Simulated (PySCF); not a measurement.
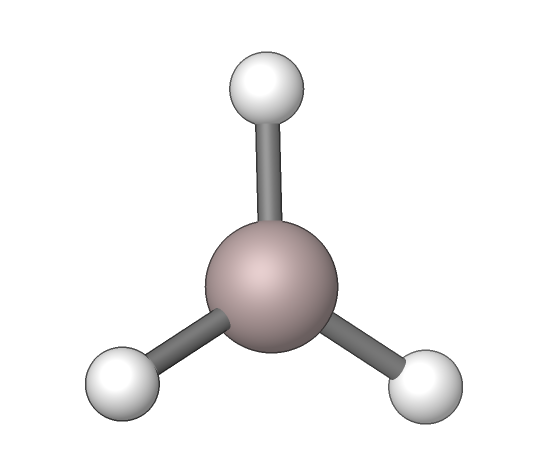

Figure made from data computed with PySCF.

Every bond is drawn as one stick, whatever its order. Colours: aluminium light grey, hydrogen white.

### Which formula does it have?

AlH₃, 4 atoms: 1 aluminium and 3 hydrogen.

### How many bonds of each kind are drawn?

3 Al–H. Sticks follow a distance rule.

Run time: the PBE0-D4/def2-TZVP relaxation behind this (4 atoms in its input) took 6.6 s of wall time on 4 threads of Arm Neoverse V2. The host was shared with other jobs, which can slow a run.
